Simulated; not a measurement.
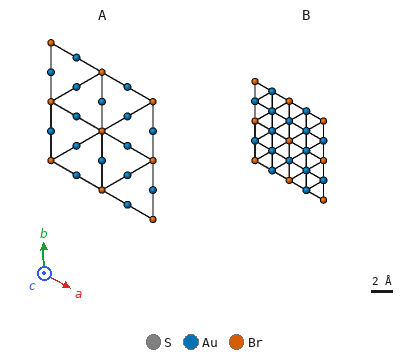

Two geometries of solid Au3SBr (a generated structure, set up in P6/mmm) (coarse preliminary run), drawn at one scale. One is the start of a relaxation, the other its converged end. A ball-and-stick model of the cell of the calculation, repeated 2 × 2 × 1 with one cell outlined, seen along the c axis.

Method: DFT PBE, scalar-relativistic, plane waves, PAW. Set-up: plane-wave cutoff 420 eV; k-point mesh 6 × 6 × 4; occupations gaussian; smearing width 0.1 eV; no spin polarisation; cell and atoms relaxed; force threshold 0.04 eV/Å; at most 70 steps.

Which geometry has the lower energy?

Answer. Structure A is the relaxed one. Over 15 accepted moves (17 points after the start) the energy falls by 18987 meV per atom. All forces vanish by symmetry, so only the cell relaxes. The pressure goes from 529.39 to −0.03 GPa. The SCF was repeated twice at an unchanged geometry on a basis and grid sized afresh for the cell, which shifted the energy by 557 meV per atom at most. No atom moves by more than 0.005 Å relative to the cell. The volume changes by +79.1 %, with a = b 3.784 → 5.634 Å (+48.9 %), c 6.294 → 5.085 Å (−19.2 %). Near-neighbour distances that change, for instance: Au–Au 1.892 → 2.817 Å, Au–Br 1.892 → 2.817 Å, Br–S 3.147 → 2.543 Å. The space group stays P6/mmm (No. 191).

Cost: the PBE cell relaxation behind this (5 atoms in its input) took 63 s of wall time on one thread of Intel Xeon Platinum 8581C (Emerald Rapids), with a peak memory of 0.48 GiB. The command was `dft run input.yaml --threads 1 --pin off --max-ram 2560MiB --backend cpu --events-out ev --progress --plain --runs-dir out`. The host was shared with other jobs. The program was a development build.
